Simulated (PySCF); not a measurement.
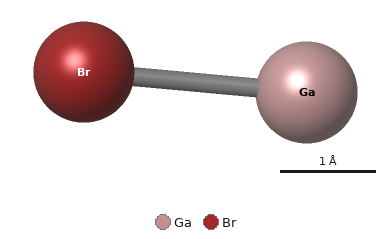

*The input geometry (ball-and-stick view, seen at an oblique angle). Sticks mark near contacts.*

Bond lengths as drawn: Br–Ga 2.37 Å.

# Geometry relaxation, with input and output: GaBr

- system: GaBr, SMILES [Ga][Br]
- method: HF/def2-TZVP, RHF (PySCF 2.14.0)

The geometry comes from this level: PBE0-D4/def2-TZVP.

### What the program printed
```
#|     Arguments passed to driver run_optimizer():      |#
convergence_set           GAU_TIGHT
customengine              <pyscf.geomopt.geometric_solver.PySCFEngine object>
maxiter                   60
----------------------------------------------------------
Custom engine selected.
Bonds will be generated from interatomic distances less than 1.20 times sum of covalent radii
6 internal coordinates being used (instead of 6 Cartesians)
Internal coordinate system (atoms numbered from 1):
Distance 1-2
Translation-X 1-2
Translation-Y 1-2
Translation-Z 1-2
Rotation-A 1-2
Rotation-B 1-2
Rotation-C 1-2
<class 'geometric.internal.Distance'> : 1
<class 'geometric.internal.TranslationX'> : 1
<class 'geometric.internal.TranslationY'> : 1
<class 'geometric.internal.TranslationZ'> : 1
<class 'geometric.internal.RotationA'> : 1
<class 'geometric.internal.RotationB'> : 1
<class 'geometric.internal.RotationC'> : 1
> ===== Optimization Info: ====
> Job type: Energy minimization
> Maximum number of optimization cycles: 60
> Initial / maximum trust radius (Angstrom): 0.100 / 0.300
> Convergence Criteria:
> Will converge when all 5 criteria are reached:
>  |Delta-E| < 1.00e-06
>  RMS-Grad  < 1.00e-05
>  Max-Grad  < 1.50e-05
>  RMS-Disp  < 4.00e-05
>  Max-Disp  < 6.00e-05
> === End Optimization Info ===

Geometry optimization cycle 1
Cartesian coordinates (Angstrom)
 Atom        New coordinates             dX        dY        dZ
  Ga   0.000000   0.000000   0.013830    0.000000  0.000000  0.000000
  Br   0.000000   0.000000   2.388120    0.000000  0.000000  0.000000

WARN: Mole.unit (angstrom) is changed to Bohr

converged SCF energy = -4495.74071272824
--------------- DFRHF_Scanner gradients ---------------
         x                y                z
0 Ga     0.0000000000     0.0000000000     0.0044654940
1 Br     0.0000000000    -0.0000000000    -0.0044654940
----------------------------------------------
cycle 1: E = -4495.74071273  dE = -4495.74  norm(grad) = 0.00631516
Step    0 : Gradient = 4.465e-03/4.465e-03 (rms/max) Energy = -4495.7407127282
Hessian Eigenvalues: 5.00000e-02 5.00000e-02 5.00000e-02 ... 5.00000e-02 5.00000e-02 1.22538e-01

Geometry optimization cycle 2
Cartesian coordinates (Angstrom)
 Atom        New coordinates             dX        dY        dZ
  Ga  -0.000000  -0.000000   0.004188   -0.000000 -0.000000 -0.009642
  Br  -0.000000   0.000000   2.397762   -0.000000  0.000000  0.009642
converged SCF energy = -4495.74080915667
--------------- DFRHF_Scanner gradients ---------------
         x                y                z
0 Ga    -0.0000000000    -0.0000000000     0.0008729748
1 Br    -0.0000000000     0.0000000000    -0.0008729748
----------------------------------------------
cycle 2: E = -4495.74080916  dE = -9.64284e-05  norm(grad) = 0.00123457
Step    1 : Displace = 9.642e-03/9.642e-03 (rms/max) Trust = 1.000e-01 (=) Grad = 8.730e-04/8.730e-04 (rms/max) E (change) = -4495.7408091567 (-9.643e-05) Quality = 1.185
Hessian Eigenvalues: 5.00000e-02 5.00000e-02 5.00000e-02 ... 5.00000e-02 5.00000e-02 9.85829e-02

Geometry optimization cycle 3
Cartesian coordinates (Angstrom)
 Atom        New coordinates             dX        dY        dZ
  Ga  -0.000000  -0.000000   0.001845    0.000000  0.000000 -0.002343
  Br  -0.000000  -0.000000   2.400105    0.000000 -0.000000  0.002343
converged SCF energy = -4495.74081319275
--------------- DFRHF_Scanner gradients ---------------
         x                y                z
0 Ga    -0.0000000000    -0.0000000000     0.0000411096
1 Br    -0.0000000000     0.0000000000    -0.0000411096
----------------------------------------------
cycle 3: E = -4495.74081319  dE = -4.03608e-06  norm(grad) = 5.81377e-05
Step    2 : Displace = 2.343e-03/2.343e-03 (rms/max) Trust = 1.414e-01 (+) Grad = 4.111e-05/4.111e-05 (rms/max) E (change) = -4495.7408131927 (-4.036e-06) Quality = 1.044
Hessian Eigenvalues: 5.00000e-02 5.00000e-02 5.00000e-02 ... 5.00000e-02 5.00000e-02 9.39405e-02

Geometry optimization cycle 4
Cartesian coordinates (Angstrom)
 Atom        New coordinates             dX        dY        dZ
  Ga   0.000000   0.000000   0.001729    0.000000  0.000000 -0.000116
  Br  -0.000000  -0.000000   2.400221    0.000000 -0.000000  0.000116
converged SCF energy = -4495.74081320186
--------------- DFRHF_Scanner gradients ---------------
         x                y                z
0 Ga    -0.0000000000     0.0000000000     0.0000004221
1 Br    -0.0000000000    -0.0000000000    -0.0000004221
----------------------------------------------
cycle 4: E = -4495.7408132  dE = -9.11132e-09  norm(grad) = 5.96962e-07
Step    3 : Displace = 1.158e-04/1.158e-04 (rms/max) Trust = 2.000e-01 (+) Grad = 4.221e-07/4.221e-07 (rms/max) E (change) = -4495.7408132019 (-9.111e-09) Quality = 1.013
Hessian Eigenvalues: 5.00000e-02 5.00000e-02 5.00000e-02 ... 5.00000e-02 5.00000e-02 9.29759e-02

Geometry optimization cycle 5
Cartesian coordinates (Angstrom)
 Atom        New coordinates             dX        dY        dZ
  Ga   0.000000   0.000000   0.001728    0.000000 -0.000000 -0.000001
  Br  -0.000000  -0.000000   2.400222    0.000000  0.000000  0.000001
converged SCF energy = -4495.74081320186
--------------- DFRHF_Scanner gradients ---------------
         x                y                z
0 Ga     0.0000000000    -0.0000000000     0.0000000838
1 Br     0.0000000000    -0.0000000000    -0.0000000838
----------------------------------------------
cycle 5: E = -4495.7408132  dE = -1.81899e-12  norm(grad) = 1.18518e-07
```

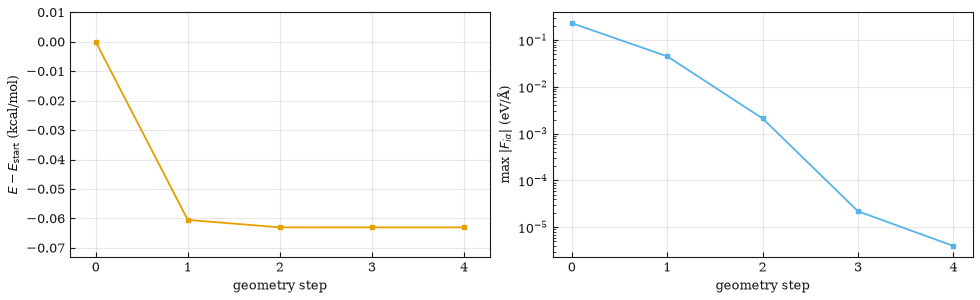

*Progress of the relaxation, step by step (steps are counted from 0).*

After 4 geometry steps the energy has fallen by 0.06 kcal/mol. Largest force component: 0.23 eV/Å at the start, under 0.0001 eV/Å at the end. The largest moves after the best rigid fit, 0.012 Å, are those of Ga1 and Br2. By element the largest moves are Br 0.012 Å, Ga 0.012 Å. Distances before and after: Ga1–Br2 2.374 → 2.398 Å. (Atoms are counted from 1 in the order of the input.)

```
Step    4 : Displace = 1.201e-06/1.201e-06 (rms/max) Trust = 2.828e-01 (+) Grad = 8.380e-08/8.380e-08 (rms/max) E (change) = -4495.7408132019 (-1.819e-12) Quality = 1.898
Hessian Eigenvalues: 5.00000e-02 5.00000e-02 5.00000e-02 ... 5.00000e-02 5.00000e-02 9.29759e-02
Converged! =D

converged: True
Ga          0.00000000        0.00000000        0.00172798
Br         -0.00000000       -0.00000000        2.40022202
converged SCF energy = -4495.74081320186
E = -4495.7408132019 Eh
```

### Trajectory as extended XYZ (Å, eV, eV/Å), 5 frames, from step=0 to step=4
```
2
Properties=species:S:1:pos:R:3:forces:R:3 step=0 energy=-122335.33700
Ga    0.0000    0.0000    0.0138    0.0000   0.0000  -0.2296
Br    0.0000    0.0000    2.3881    0.0000   0.0000   0.2296
2
Properties=species:S:1:pos:R:3:forces:R:3 step=1 energy=-122335.33962
Ga    0.0000    0.0000    0.0042    0.0000   0.0000  -0.0449
Br    0.0000    0.0000    2.3978    0.0000   0.0000   0.0449
2
Properties=species:S:1:pos:R:3:forces:R:3 step=2 energy=-122335.33973
Ga    0.0000    0.0000    0.0018    0.0000   0.0000  -0.0021
Br    0.0000    0.0000    2.4001    0.0000   0.0000   0.0021
2
Properties=species:S:1:pos:R:3:forces:R:3 step=3 energy=-122335.33973
Ga    0.0000    0.0000    0.0017    0.0000   0.0000   0.0000
Br    0.0000    0.0000    2.4002    0.0000   0.0000   0.0000
2
Properties=species:S:1:pos:R:3:forces:R:3 step=4 energy=-122335.33973
Ga    0.0000    0.0000    0.0017    0.0000   0.0000   0.0000
Br    0.0000    0.0000    2.4002    0.0000   0.0000   0.0000
```

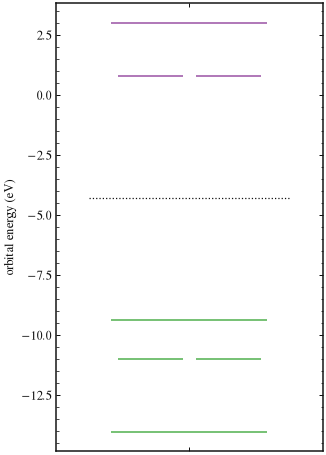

*Orbital energies near the frontier; the dotted line parts filled from empty levels, and levels within 0.02 eV of each other stand side by side.*

Highest filled −9.37 eV, lowest empty 0.78 eV, 10.15 eV apart.

This output came from the following input.

### The input (calc.py)
```python
from pyscf import gto
from pyscf import df
from pyscf.geomopt.geometric_solver import kernel as optimise

system = gto.M(
    atom=[
    ('Ga', (-0.000000, -0.000000, 0.013830)),
    ('Br', (0.000000, 0.000000, 2.388120)),
],
    max_memory=1860,
    spin=0,
    basis='def2-tzvp',
    verbose=3,
)

mf = system.RHF()
mf = mf.density_fit(auxbasis=df.aug_etb(system, beta=2.0))
mf.conv_tol = 1e-10
converged, mol_eq = optimise(mf, maxsteps=60, convergence_set='GAU_TIGHT')
print('converged:', converged)
print(mol_eq.tostring())

mf.reset(mol_eq)
system = mol_eq
mf.kernel()
if not mf.converged:
    mf = mf.newton().run(mf.mo_coeff, mf.mo_occ)
etot = mf.e_tot
print('E = %.10f Eh' % etot)
```

Run as:
```bash
OMP_NUM_THREADS=1 python calc.py
```

### Results in brief

```tsv
quantity	value
outcome	converged
total energy	−4495.740813 hartree
basis functions	96
HOMO	−9.37 eV
LUMO	0.78 eV
dipole moment	2.78 D
hardware	1 thread of Intel Xeon @ 2.70GHz, 189 GiB of memory available, shared host
wall time	19 s
peak memory	0.29 GiB
```
